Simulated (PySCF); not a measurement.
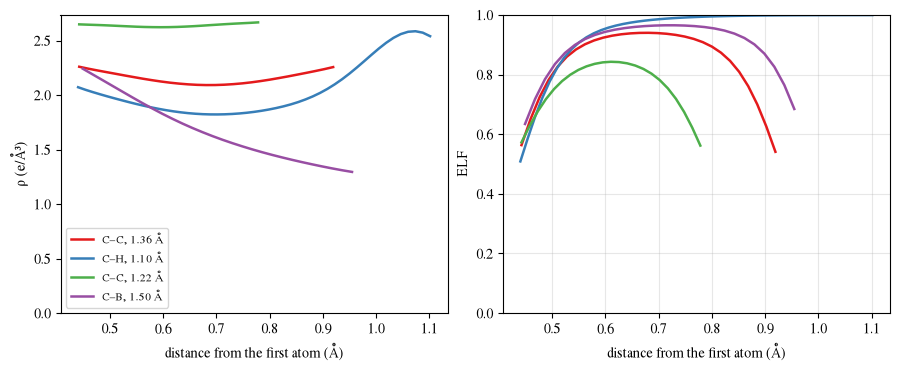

*C5H5B (SMILES BC#CC#CC). Electron density and electron localisation function along straight lines between neighbouring atoms. The curves leave out the atomic cores.*

Geometry: PBE0-D3(BJ)/def2-SVP.

The calculation used PySCF 2.14.0, B3LYP/def2-SVPD, SCF density, gas phase.

```xyz
11

B    -2.7959    0.5991    2.4961
C    -1.6598    0.3588    1.5503
C    -0.7268    0.1579    0.7706
C     0.3049   -0.0620   -0.0909
C     1.2298   -0.2583   -0.8634
C     2.3227   -0.4943   -1.7812
H    -2.9798    1.7007    2.9570
H    -3.5307   -0.3106    2.7994
H     2.8503   -1.4289   -1.5330
H     1.9443   -0.5879   -2.8117
H     3.0518    0.3309   -1.7604
```

**What kind of bonding do the profiles show?**

C–C (1.36 Å): ρ is about 2.1 e/Å³ halfway; the ELF peaks at about 0.95 between the atoms; a covalent bond.
C–H (1.10 Å): ρ is about 1.9 e/Å³ halfway; the ELF climbs to about 1 towards the hydrogen, as it does in any bond to H (an ordinary covalent bond to hydrogen).
C–C (1.22 Å): the density is about 2.6 e/Å³ at the midpoint; the ELF peaks at about 0.85 between the atoms (a short, multiple covalent bond).
C–B (1.50 Å): the density is about 1.5 e/Å³ at the midpoint; the ELF peaks at about 0.95 between the atoms: a covalent bond.

The TDDFT B3LYP/def2-SVPD run behind this (11 atoms in its input) took 66 s of wall time on one thread of Arm Neoverse V2, with a peak memory of 0.69 GiB. The host was shared, so the time is rough.
